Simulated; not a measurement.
System: CsReAs$_{4}$.

Input file:

```
crystal:
  lattice:
    - [0.0, 4.3525890743, 4.3525890743]
    - [4.3525890743, 0.0, 4.3525890743]
    - [4.3525890743, 4.3525890743, 0.0]
  atoms:
    - { symbol: Cs, position: [0.0, 0.0, 0.0] }
    - { symbol: Re, position: [0.25, 0.25, 0.25], spin: 4.32 }
    - { symbol: As, position: [0.6032864443, 0.6032864443, 0.1901406671] }
    - { symbol: As, position: [0.6032864443, 0.1901406671, 0.6032864443] }
    - { symbol: As, position: [0.1901406671, 0.6032864443, 0.6032864443] }
    - { symbol: As, position: [0.6032864443, 0.6032864443, 0.6032864443] }
basis:
  ecutwfc: 420
kpoints:
  mp_grid: { grid: [8, 8, 8] }
hamiltonian:
  xc: pbe
scf:
  occupations: { method: gaussian, width: 0.1 }
output:
  forces: true
  stress: true
  eigenvalues: true
  populations: true
  write_density: true
  write_potential: true
  elf: true
  volumetric_format: npy
magnetization:
  spin_polarized: true
relax:
  adjacent_minimum: "off"
  f_tol: 0.01
  max_steps: 80
  cell: { stress_tol: 0.05 }
```

Command:

```sh
dft run input.yaml --threads 1 --pin off --max-ram 2560MiB --backend cpu --events-out ev --progress --plain --runs-dir out
```

Below, planes, directions and counts refer to the conventional cell (a = 8.71 Å, b = 8.71 Å, c = 8.71 Å, α = 90.00°, β = 90.00°, γ = 90.00°).

The fields are those of the run's last geometry, not of the input's.

Space group F-43m; a structure generated by program, which may or may not match a known phase; spin-polarised.

All numbers below come from DFT PBE, scalar-relativistic, plane waves, PAW.

Question: What will maps of the valence pseudo-density, electron localisation function and spin density show?

Answer: As–As (2.54 Å): the density is about 0.45 e/Å³ at the midpoint; the ELF reaches about 0.60 near the midpoint.
Re–As (3.57 Å): ρ at the midpoint is about 0.1 e/Å³; the ELF is about 0.20 at the midpoint: no localised pair shows between them.
Cs–As (3.68 Å): the density is about 0.07 e/Å³ at the midpoint; the ELF is about 0.05 at the midpoint; no localised pair shows between them.
Cs–Re (3.77 Å): ρ is about 0.07 e/Å³ halfway; the ELF is about 0.10 at the midpoint (no shared electron pair shows on this line).
The largest spin moments sit on Re: +3.9 μB (×4) in one cell of 24 atoms: parallel main moments, as they must be, since the calculation's own cell holds one magnetic site. The cell of the calculation (6 atoms) carries 4.0 μB of net spin moment.

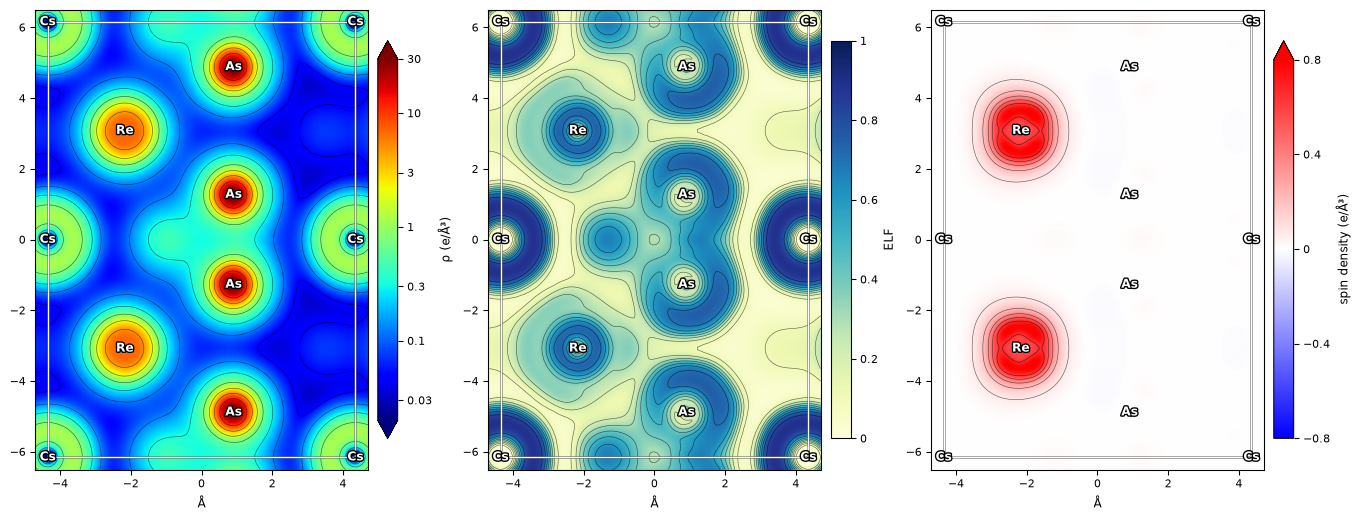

Computed valence pseudo-density, electron localisation function and spin density on the (101) plane of the conventional cell, in this order. 

Core electrons are frozen (PAW), and the valence fields are smoothed inside the atomic spheres.

Run time: the PBE cell relaxation behind this (6 atoms in its input) took 1.7 min on one thread of Arm Neoverse V2, with a peak memory of 0.67 GiB. The host was shared, so the time is rough. The program was a development build.
